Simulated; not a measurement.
# CsH (rocksalt (001) film, 3 layers): band gap by G0W0 on LDA, part 2 of 2

Aim: the quasiparticle gap of CsH (rocksalt (001) film, 3 layers), starting from LDA.

LDA, then G0W0 on it, plane waves, PAW. Known limits of the many-body steps: finite bands, screening cutoff and k mesh; no spin-orbit coupling in G0W0; screening cutoff under 40 eV in some runs.

So far. Step 3 (The LDA band structure): Over mesh and path the gap is 2.133 eV, direct, at k = (0.500, 0.000, 0.000). The program's warnings for this run: xc potential rough in thin density.

## Step 4: The quasiparticle correction

G0W0 replaces the xc potential by a self-energy built once from the orbitals of the start. Levels are corrected in the window of bands that the input names, at points of the mesh.

This step: G0W0 on LDA, plane waves, PAW.

File input.yaml:

```yaml
crystal:
  lattice:
    - [4.5085128368, 0.0, 0.0]
    - [0.0, 4.5085128368, 0.0]
    - [0.0, 0.0, 35.3]
  atoms:
    - { symbol: Cs, position: [0.0, 0.0, 0.4145162091] }
    - { symbol: H, position: [0.5, 0.5, 0.4155705441] }
    - { symbol: Cs, position: [0.5, 0.5, 0.5] }
    - { symbol: H, position: [0.0, 0.0, 0.5] }
    - { symbol: Cs, position: [0.0, 0.0, 0.5854837909] }
    - { symbol: H, position: [0.5, 0.5, 0.5844294559] }
  periodic: [true, true, false]
kpoints:
  mp_grid: { grid: [4, 4, 1] }
hamiltonian:
  xc: lda
scf:
  occupations: { method: fixed }
  convergence: { dr2_threshold: 1.0e-10 }
gw:
  n_empty_bands: 491
  ecut_chi: 45.0
  qp_bands: [v2, c2]
  qp_kpoints: band_edges
  screening: { model: contour_deformation }
```

The run is started by

```sh
$ dft run input.yaml --threads 4 --pin off --max-ram 17510MiB --backend cpu --events-out ev --progress --plain --runs-dir out
```

Numbers of over 12 decimals in the logs are rounded to 6 here.

The log of the run:

```text
[...]
Crystal: 6 atoms, lattice volume = 717.532 Å³
Basis set: ecut = 420 eV, 14101 PW (Γ)
Bands: 21, of which v1, the nominal top of the filled ones, is band 15 counted from 1 (14 counted from 0)
Symmetry: 16 space group operations
[...]
k-points: 6 of 16
[...]
SCF iter   1: F=—  HF=-16562.345873 eV  |F-HF|=—  |Δ(HF+E_count)|=         —  Δρ=3.92e-3  dr2=1.18e-1  ethr=1.77e-3  ⟨swp⟩=7.3  Hψ=717  notcnv=0  defer=24
[...]
SCF iter  10: F=-16562.308100 eV  HF=-16562.308100 eV  |F-HF|=7.28e-12  |Δ(HF+E_count)|=  1.46e-10  Δρ=1.88e-8  dr2=5.64e-12  ethr=1.00e-12  ⟨swp⟩=21.3  Hψ=1083  notcnv=0
SCF 1 converged in 10 iterations: F = -16562.308100 eV  dr2 = 5.64e-12
[...]
G₀W₀ screening: q 1/6
[... further progress lines ...]
SCF converged after 10 iterations
Free energy (F): -16562.308100 eV
[...]
Internal energy: -16562.308100 eV  (E = F + TS)
E sigma→0 (E₀):  -16562.308100 eV
Fermi energy:    -3.306548 eV
[...]
--- Band table (eV; the first three rows and the last of 6) ---
  k-point 0: bands = [... 11 lower, -11.3337, -5.0409, -4.5488, -4.4119, -0.7434 (-0.7446°), -0.7314 (-0.7327°), -0.4659 (-0.4659°), 0.2638, ... 2 higher]
  k-point 1: bands = [... 11 lower, -11.3434, -4.4798, -4.1266, -3.9217, -0.6809 (-0.6810°), -0.5913 (-0.5915°), -0.1022 (-0.1035°), 0.0089 (0.0072°), ... 2 higher]
  k-point 2: bands = [... 11 lower, -11.3667, -3.7870, -3.6724, -3.3065, -1.1737, -1.1703, -0.4975, 0.0461 (0.0461°), ... 2 higher]
  k-point 5: bands = [... 11 lower, -11.5386, -4.5220, -4.4184, -4.0530, -0.2500, -0.2500, 0.5861, 0.5861, ... 2 higher]
  ° read free of the cell's end (the report's vacuum.weakly_bound_levels)
--- G₀W₀: contour deformation, 6 samples at zero and on the imaginary axis and 1 off it, 16 q-points, 491 empty bands' worth ---
  eigenvalues of the whole cell's RPA ε∞ on this k-mesh (on a slab, of 1 + 4πα/V) = 1.1837, 1.5980, 1.5980; static W/v taken at q = 0 is 0.723778
  gw.qp_kpoints: band_edges: 6 of 6 stored k-points solved, in 2 passes; an edge of the gap read off the rows below is read off those points alone
  `?` marks the rows in doubt; gw_qp.tsv's column doubts and the gw_qp event give each row's grounds
    ik  band        ε_KS         Σx   Σc(E_QP)       V_xc       Z   E_QP_lin       E_QP  E_QP is
     0    14     -4.5488   -12.9668     2.3010    -9.4510  0.7222    -5.8546    -5.7637  root
     0    15     -4.4119   -12.7464     2.1286    -9.4184  0.7252    -5.7019    -5.6113  root
     0    16     -0.7434    -1.2946    -1.3424    -3.2472  0.8770    -0.1249    -0.1332  root
     0    17     -0.7314    -1.2087    -1.3214    -3.1157  0.8800    -0.1381    -0.1457  root
     1    14     -4.1266   -13.2529     2.1493    -9.8882  0.7343    -5.4165    -5.3421  root
     1    15     -3.9217   -13.0214     1.9573    -9.8648  0.7400    -5.1910    -5.1210  root
     1    16     -0.6809    -2.5889    -2.2668    -5.8446  0.8407     0.3363     0.3080  root
     1    17     -0.5913    -2.5326    -1.9943    -5.4339  0.8445     0.3379     0.3155  root
     2    14     -3.6724   -13.6367     2.0604   -10.3608  0.7392    -4.9576    -4.8877  root
     2    15     -3.3065   -13.7391     1.9740   -10.5454  0.7480    -4.5861    -4.5262  root
     2    16     -1.1737    -3.5149    -2.8480    -7.5321  0.8223     0.0362    -0.0045  root
     2    17     -1.1703    -3.5293    -2.8335    -7.5557  0.8235     0.0656     0.0226  root
     3    14     -4.0541   -13.3914     2.1770    -9.9903  0.7335    -5.3533    -5.2781  root
     3    15     -3.7723   -13.3322     2.0366   -10.0734  0.7396    -5.0644    -4.9945  root
     3    16     -0.3723    -2.4446    -2.2372    -5.6767  0.8418     0.6521     0.6226  root
     3    17     -0.3061    -2.5721    -2.2130    -5.7713  0.8408     0.7086     0.6801  root
     4    14     -4.0674   -13.1704     2.1844    -9.7647  0.7269    -5.3719    -5.2888  root
     4    15     -3.7085   -13.3127     2.0597   -10.0282  0.7383    -5.0048    -4.9334  root
     4    16     -0.4619    -3.8665    -3.0528    -8.1677  0.8134     0.8425     0.7865  root
     4    17     -0.3953    -3.5765    -2.8718    -7.6597  0.8180     0.8681     0.8160  root
     5    14     -4.4184   -12.8369     2.3442    -9.2758  0.7127    -5.7360    -5.6353  root ?
     5    15     -4.0530   -13.0736     2.1933    -9.6493  0.7271    -5.3678    -5.2840  root
     5    16     -0.2500    -3.5994    -3.1573    -8.0529  0.8095     1.1107     1.0462  root
     5    17     -0.2500    -3.5994    -3.1573    -8.0529  0.8095     1.1107     1.0462  root
```

The job ended after 2.6 min (4 threads of Arm Neoverse V2, shared host; peak memory 4.8 GiB; 9.9 min of CPU time).

This step gave:

- bands summed: 506
- plane waves in the screening matrix: 531
- q-points in the mesh: 16
- G0W0 gap over the corrected points: 4.380 eV
- k of the valence top: 0, -0.5, 0
- k of the conduction bottom: 0, 0, 0
- starting gap on the mesh: 2.133 eV
- Z at the valence top: 0.7480
- Z at the conduction bottom: 0.8800
- least direct G0W0 gap over the corrected points: 4.522 eV

Over all 6 irreducible mesh points the G0W0 gap is 4.380 eV, from k = (0.000, -0.500, 0.000) to k = Γ. The LDA gap of this run on the mesh is 2.133 eV. Other states bound it: the two that bound the G0W0 gap lie 2.575 eV apart in LDA, so state for state the correction is 4.380 − 2.575 = +1.805 eV, while gap against gap it is 4.380 − 2.133 = +2.247 eV. The program marks 1 of the 24 corrected levels as in doubt (energies apart), neither edge state among them.

Labels follow the order of the start: v1 is the top filled band, c1 the lowest empty one; levels that stay degenerate share a row, the window can cut a multiplet, doubted levels are not marked in this list, bands outside the window were not corrected, and the list may be a part of the corrected levels. Levels before and after the correction, in eV, zero at the valence-band top of each column:

```csv
,conduction bottom,valence top
Kohn-Sham,2.13,0.00
G0W0,4.38,0.00
```

```csv
,level,occupation,energy (eV)
Kohn-Sham,Γ v2,2,-1.242
Kohn-Sham,Γ v1,2,-1.105
Kohn-Sham,Γ c1,0,2.563
Kohn-Sham,Γ c2,0,2.575
Kohn-Sham,(0 -0.5 0) v2,2,-0.366
Kohn-Sham,(0 -0.5 0) v1,2,0.000
Kohn-Sham,(0 -0.5 0) c1,0,2.133
Kohn-Sham,(0 -0.5 0) c2,0,2.136
G0W0,Γ v2,2,-1.238
G0W0,Γ v1,2,-1.085
G0W0,Γ c1,0,4.393
G0W0,Γ c2,0,4.380
G0W0,(0 -0.5 0) v2,2,-0.362
G0W0,(0 -0.5 0) v1,2,0.000
G0W0,(0 -0.5 0) c1,0,4.522
G0W0,(0 -0.5 0) c2,0,4.549
```

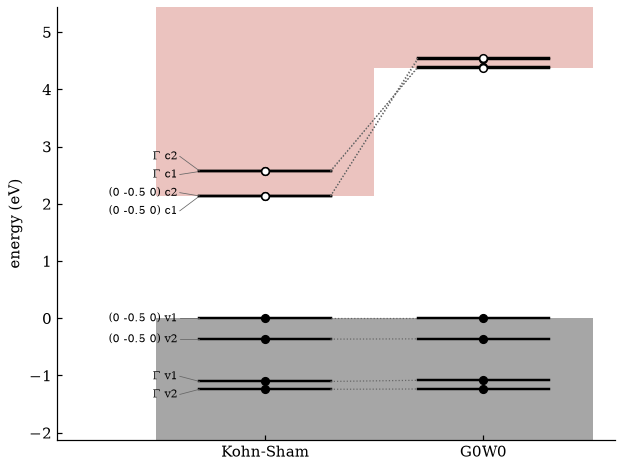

Levels before and after the correction. Shaded: valence and conduction bands. Filled marks are occupied levels, open marks empty ones.

The parts of the quasiparticle energy for the two states that bound the G0W0 gap, in eV on the run's own scale (QP = start + Σx + Σc − Vxc, with Σc at the quasiparticle energy):

```csv
edge,k,band,start,Σx,Σc,Vxc,Z,QP
valence top,"(0.000, -0.500, 0.000)",15,−3.307,−13.739,1.974,−10.545,0.748,−4.526
conduction bottom,Γ,17,−0.731,−1.209,−1.321,−3.116,0.880,−0.146
```

## Step 5: Spin-orbit coupling

This run has two-component orbitals with spin-orbit coupling.

This step: DFT, LDA with spin-orbit coupling, plane waves, PAW.

input.yaml, the sections that differ from step 4:

```yaml
kpoints:
  mp_grid: { grid: [4, 4, 1] }
  band_path:
    path: [[0.0, 0.0, 0.0], [0.5, 0.0, 0.0], [0.5, 0.5, 0.0], [0.0, 0.5, 0.0]]
    npoints: 1
scf:
  occupations: { method: fixed }
  n_extra_bands: 12
magnetization:
  noncollinear: true
  spin_orbit: true
output:
  eigenvalues: true
  forces: true
  stress: true
  write_density: true
  write_potential: true
  elf: true
  volumetric_format: npy
# crystal, hamiltonian: as in step 4
# gw: removed
```

The log of the run:

```text
[...]
non-collinear run that drives no moment, with spin-orbit: no starting moment large enough to seed its density (crystal.atoms[].spin), no starting occupations that ask for one, no magnetisation constraint and no magnetic field, so the semilocal B_xc is pinned to zero
Crystal: 6 atoms, lattice volume = 717.532 Å³
Basis set: ecut = 420 eV, 14101 PW (Γ)
Bands: 42, of which v1, the nominal top of the filled ones, is band 30 counted from 1 (29 counted from 0)
Symmetry: 16 space group operations + 16 with time reversal
[...]
k-points: 6 of 16
Projection manifold: j_resolved (fully-relativistic pseudo-atomic orbitals)
[...]
SCF iter   1: F=—  HF=-16577.328406 eV  |F-HF|=—  |Δ(HF+E_count)|=         —  Δρ=2.19e-2  dr2=6.99e0  dr2_m=0.00e0 (ungated)  ethr=3.10e-3  |M|=0.00e0 ∫|m|=0.00e0 μB  |m|>n=0.0e0 m-floor=0.0e0 τ_xc=0.0e0  β_m=0.30  ⟨swp⟩=9.2  Hψ=690  notcnv=0  defer=50
[...]
spin=Noncollinear: Resta preconditioning applied to the charge; magnetization (m_x, m_y, m_z) channels mix plain (no charge-response kernel on spin).
SCF iter   2: F=—  HF=-16575.339879 eV  |F-HF|=—  |Δ(HF+E_count)|=    1.99e0  Δρ=1.07e-2  dr2=2.02e0  dr2_m=0.00e0 (ungated)  ethr=3.10e-3  |M|=0.00e0 ∫|m|=0.00e0 μB  |m|>n=0.0e0 m-floor=0.0e0 τ_xc=0.0e0  β_m=0.47  ⟨swp⟩=5.0  Hψ=278  notcnv=0  defer=48
[...]
SCF iter   8: F=-16574.615813 eV  HF=-16574.615813 eV  |F-HF|=1.67e-8  |Δ(HF+E_count)|=   1.14e-7  Δρ=1.72e-6  dr2=4.33e-8  dr2_m=0.00e0 (ungated)  ethr=3.33e-10  |M|=0.00e0 ∫|m|=0.00e0 μB  |m|>n=0.0e0 m-floor=0.0e0 τ_xc=0.0e0  ⟨swp⟩=45.5  Hψ=1912  notcnv=0
SCF 1 converged in 8 iterations: F = -16574.615813 eV  dr2 = 4.33e-8
[...]
SCF converged after 8 iterations
Magnetization: |M| = 0.0000 μB,  M = (+0.0000, +0.0000, +0.0000) μB
Absolute magnetization: 0.0000 μB (∫|m|)
  site 0: m = (+0.0000, +0.0000, +0.0000) μB, |m| = 0.0000 μB  (R = 1.24 Å)
  site 1: m = (+0.0000, +0.0000, +0.0000) μB, |m| = 0.0000 μB  (R = 1.23 Å)
  site 2: m = (+0.0000, +0.0000, +0.0000) μB, |m| = 0.0000 μB  (R = 1.23 Å)
  site 3: m = (+0.0000, +0.0000, +0.0000) μB, |m| = 0.0000 μB  (R = 1.24 Å)
  site 4: m = (+0.0000, +0.0000, +0.0000) μB, |m| = 0.0000 μB  (R = 1.24 Å)
  site 5: m = (+0.0000, +0.0000, +0.0000) μB, |m| = 0.0000 μB  (R = 1.23 Å)
Free energy (F): -16574.615813 eV
[...]
Internal energy: -16574.615813 eV  (E = F + TS)
E sigma→0 (E₀):  -16574.615813 eV
Fermi energy:    -3.307683 eV
[...]
--- Forces (eV/Å), atoms counted from 1 ---
  atom   1  Cs     0.00000000     0.00000000     0.00218205
  atom   2  H      0.00000000     0.00000000    -0.00193119
  atom   3  Cs     0.00000000     0.00000000     0.00000000
  atom   4  H     -0.00000000     0.00000000     0.00000000
  atom   5  Cs     0.00000000     0.00000000    -0.00218205
  atom   6  H      0.00000000     0.00000000     0.00193119
  max |Σ_I F_I| component: 6.29e-29 eV/Å
--- 2D stress c σ (N/m, compression-positive) ---
       -1.510033       0.000000       0.000000
        0.000000      -1.510033       0.000000
        0.000000       0.000000       0.000000
  P = ½ c Tr σ = -1.5100 N/m
--- Band table (eV; the first three rows and the last of 6) ---
  k-point 0: bands = [... 26 lower, -4.5505, -4.5505, -4.4123, -4.4123, -0.7458 (-0.7470°), -0.7458 (-0.7470°), -0.7343 (-0.7356°), -0.7343 (-0.7356°), ... 8 higher]
  k-point 1: bands = [... 26 lower, -4.1283, -4.1283, -3.9221, -3.9221, -0.6843 (-0.6844°), -0.6843 (-0.6844°), -0.5922 (-0.5924°), -0.5922 (-0.5924°), ... 8 higher]
  k-point 2: bands = [... 26 lower, -3.6738, -3.6738, -3.3077, -3.3077, -1.1763, -1.1763, -1.1686, -1.1686, ... 8 higher]
  k-point 5: bands = [... 26 lower, -4.4211, -4.4211, -4.0559, -4.0559, -0.2678, -0.2678, -0.2361, -0.2361, ... 8 higher]
  ° read free of the cell's end (the report's vacuum.weakly_bound_levels)
```

Run time: 27 s. Hardware: 4 threads; peak memory 2.2 GiB.

This step gave:

```yaml
gap: 2.131 eV
valence_top_at: X
conduction_bottom_at: X
least_direct_gap: 2.131 eV
cell_height: 35.3 Å
thickness_between_outer_atoms: 6.035 Å
ionisation_potential_top_face: 3.308 eV
electron_affinity_top_face: 1.176 eV
```

Over mesh and listed points the gap is 2.131 eV, direct, at k = (0.500, 0.000, 0.000). LDA+SOC against LDA: 2.131 − 2.133 = −0.002 eV, with the same mesh, set of files (read in its fully relativistic form for the spin-orbit run) and cutoff, and both edges at the same k points. The spin-orbit run sees mesh and listed points alone, so its gap is an upper bound: the coupling can move an edge off these points, and the change over the zone, its sign included where it is small, is not known.

## Step 6: Side by side

Each gap is the least one over the points named; times are wall times on shared hosts, not benchmarks. A G0W0 time includes the run's own self-consistent start. Runs with listed points see these and the mesh alone, so an edge that moves elsewhere is missed. Rows marked * are further runs, not shown as steps, whose inputs differ from the G0W0 step on the same start in the columns given; solver thresholds can differ too. Symmetry makes (0.500, 0.000, 0.000) and (0.000, -0.500, 0.000) one point.

```csv
level,mesh,"files, cutoff","bands summed, screening",points,gap (eV),valence top,conduction bottom,least direct gap (eV),time
LDA,4×4×1,"soft_2 PAW, 420 eV",-,mesh and path,2.133,"(0.500, 0.000, 0.000)","(0.500, 0.000, 0.000)",2.133,7.2 s
LDA+SOC,4×4×1,"soft_2 PAW, 420 eV",-,mesh and listed points,2.131,"(0.500, 0.000, 0.000)","(0.500, 0.000, 0.000)",2.131,27 s
G0W0@LDA*,4×4×1,"soft_2 PAW, 420 eV","218, 25 eV",all 6 irreducible mesh points,4.242,"(0.000, -0.500, 0.000)",Γ,4.460,44 s
G0W0@LDA,4×4×1,"soft_2 PAW, 420 eV","506, 45 eV",all 6 irreducible mesh points,4.380,"(0.000, -0.500, 0.000)",Γ,4.522,2.6 min
```

## Step 7: Results

```
LDA gap over mesh and path                      : 2.133 eV, direct, at k = (0.500, 0.000, 0.000)
G0W0@LDA gap over all 6 irreducible mesh points : 4.380 eV, from k = (0.000, -0.500, 0.000) to k = Γ
LDA+SOC gap over mesh and listed points         : 2.131 eV
GW settings                                     : 4×4×1 mesh, 491 empty bands, screening to 45 eV
known limits                                    : finite bands, screening cutoff and k mesh; no spin-orbit coupling in G0W0; screening cutoff under 40 eV in some runs
```

In words: Over all 6 irreducible mesh points the G0W0 gap is 4.380 eV, from k = (0.000, -0.500, 0.000) to k = Γ. The LDA gap of this run on the mesh is 2.133 eV. Other states bound it: the two that bound the G0W0 gap lie 2.575 eV apart in LDA, so state for state the correction is 4.380 − 2.575 = +1.805 eV, while gap against gap it is 4.380 − 2.133 = +2.247 eV. The valence state moves by −4.526 − (−3.307) = −1.219 eV and the conduction state by −0.146 − (−0.731) = +0.585 eV, on the run's own scale; with 218 bands the edge states move by −1.058 and +0.609 eV, so the split between the edges depends on the bands and cutoff. Both edges that LDA shows over mesh and path lie at k points where levels were corrected. G0W0 has the conduction bottom at another k point than that. Levels at other points were not corrected, so a lower G0W0 gap elsewhere in the zone is not ruled out. From 218 bands and 25 eV to 506 bands and 45 eV the gap moves by 4.380 − 4.242 = +0.138 eV; bands and screening cutoff rise together, so their parts are not told apart. Two runs can't test a law of convergence, so the limit is not known. LDA+SOC against LDA: 2.131 − 2.133 = −0.002 eV, with the same mesh, set of files (read in its fully relativistic form for the spin-orbit run) and cutoff, and both edges at the same k points. The spin-orbit run sees mesh and listed points alone, so its gap is an upper bound: the coupling can move an edge off these points, and the change over the zone, its sign included where it is small, is not known. What spin-orbit coupling does to the G0W0 levels was not computed, so no sum with the G0W0 gap is formed. For the G0W0 step: the program marks 1 of the 24 corrected levels as in doubt (energies apart), neither edge state among them. The G0W0 runs are scalar-relativistic. No pair of G0W0 runs that differ in the mesh alone is shown (4×4×1 is a supercell whose nearest images lie 18 Å apart), so the error from the mesh is not known here. G0W0 is shown with one set of atomic data (soft_2 PAW), so the error from the files is not known here. A screening cutoff under 40 eV is crude: G0W0@LDA with 218 bands at 25 eV.

[Paths, hosts, dates, memory and timing lines, banners, echoed tables and standing remarks are left out of the program output.]

[Logs are printed without paths, hosts, clocks, repeated set-up lines and the standing remarks that a program may print on its own settings, such as how far it seeks lower states.]

[Runs of the session that timed out or met a known fault of the program may be left out.]

[Cells called generated may have been cut or substituted from an entry of the Crystallography Open Database or the Materials Project.]

[Hosts, paths, dates, database ids (printed as entryN), source tags and the programs' standing remarks are cut or masked in the printed files.]
